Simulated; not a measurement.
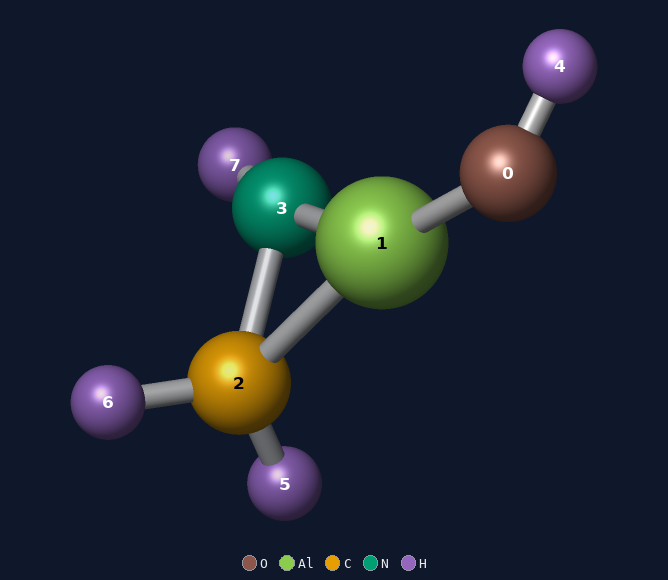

The structure as it stands in the input. Atoms are numbered from 0, in the order of the input.

The calculation was set up as follows.

```yaml
crystal:
  periodic: [false, false, false]
  atoms:
    - {symbol: O, position_ang: [-0.581475, 2.023104, -1.252602]}
    - {symbol: Al, position_ang: [-0.134197, 0.662972, -0.371905]}
    - {symbol: C, position_ang: [0.770477, -0.470276, 0.855744]}
    - {symbol: N, position_ang: [-0.363672, -0.999366, -0.015327]}
    - {symbol: H, position_ang: [-1.274728, 2.062189, -1.908308]}
    - {symbol: H, position_ang: [1.752024, -0.906061, 0.653651]}
    - {symbol: H, position_ang: [0.568408, -0.468392, 1.929677]}
    - {symbol: H, position_ang: [-0.644938, -1.961171, 0.053269]}
basis:
  gaussian: {orbitals: def2-SVP}
hamiltonian: {xc: {name: revPBE}, dispersion: d4}
md: {timestep: 1 fs, n_steps: 30, ensemble: nvt_nose_hoover, temperature: 1500, initial_velocities: maxwell_boltzmann, seed: 76}
```

Command:

```sh
dft run in.yaml --threads 2 --pin off --events-out ev --progress --plain --max-ram 4352MiB
```

What the program printed (its end):

```
mean field -11227.02510829 eV, -412.5855627786 hartree, gradient 2.4e-5 eV, S^2 0.000000; 1 other end points of the search recorded, 0 dependent functions left out
the calculation of the forces begins
reference -11227.02515396 eV, -412.5855644571 hartree; 19, 19 occupied and 61, 61 virtual orbitals, 898 factors
md step    30: t =    30.00 fs  T =   780.6 K  F+E_penalty+E_count = -11227.40028397 eV  E_kin = 0.605436 eV  conserved = -11226.81544224 eV  (31 SCF iters, 5 dispersion substeps)
Total energy: -11227.40032964 eV, -412.5993519092 hartree
Atom 0 at    -0.545847     2.122226    -1.263874 Å, force    -1.875870     0.445541    -1.708299 eV/Å
Atom 1 at    -0.199108     0.697908    -0.439253 Å, force     1.522512    -4.011799     2.606043 eV/Å
Atom 2 at     0.820253    -0.515094     0.900200 Å, force     0.384727    -0.352080    -0.744364 eV/Å
Atom 3 at    -0.343485    -1.109900     0.069429 Å, force     0.694479     0.974052    -0.732727 eV/Å
Atom 4 at    -1.341379     2.028289    -1.882634 Å, force     1.221297     0.446961     0.802388 eV/Å
Atom 5 at     1.903032    -1.041451     0.840942 Å, force    -1.817001     1.042544    -0.375265 eV/Å
Atom 6 at     0.548218    -0.536751     1.971766 Å, force     0.147609     0.296305     0.353112 eV/Å
Atom 7 at    -0.410723    -2.161935     0.072382 Å, force    -0.277752     1.158477    -0.200888 eV/Å
Dipole moment:    -0.364593     0.024026    -0.379136 e Å
```

Self-consistency was reached.

Cost: the run behind this (8 atoms in its input) took 30 s of wall time on 2 threads of Arm Neoverse V2. The host was shared, so the time is rough. The program was a development build.
